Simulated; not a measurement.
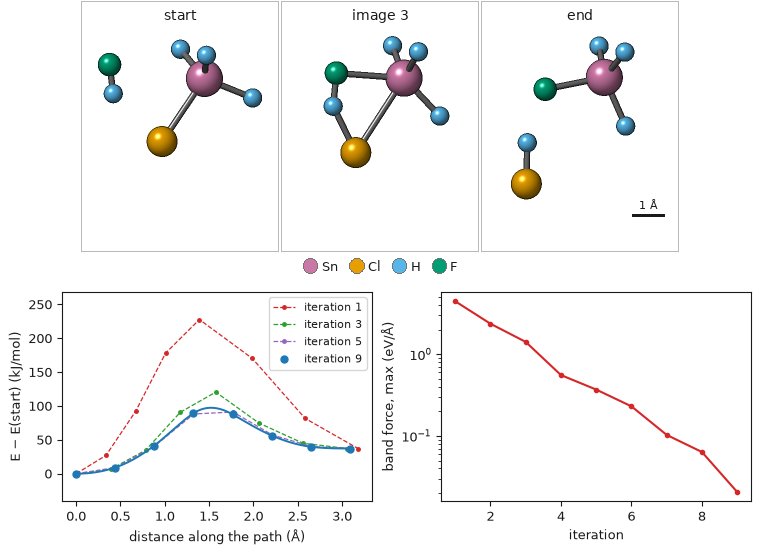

A search for the minimum-energy path of SnH4ClF, made up at the start of SnH₃Cl and HF by the nudged elastic band. Images are numbered from 0 (start) to 7 (end). The plot follows the band through its iterations. The picture is a ball-and-stick view, seen at a tilt.

All numbers below come from RKS BHLYP/def2-SVP. Settings: 6 movable images; no climbing image; force threshold 0.03 eV/Å; iteration limit 60; starting path through a guess of the saddle point.

Judge this run.

The run is converged, with reservations. The band converged in 9 iterations. The largest component of the band force went from 4.5 to 0.021 eV/Å. No image climbed, so unless symmetry puts the highest image on the saddle point, the true maximum along this path can be higher. The first iteration put the highest image at 227.8 kJ/mol. The energy climbs by 89.3 kJ/mol to image 3 and then falls by 52.0 kJ/mol, so the end point sits at +37.2 kJ/mol.

Limits of the set-up: the start holds two separate molecules, 2.2 Å apart at their closest, whose relative position is a soft coordinate and is computed without a dispersion correction.

Cost: 2.8 min on 1 thread of Arm Neoverse V2 (shared host), peak memory 0.17 GiB.
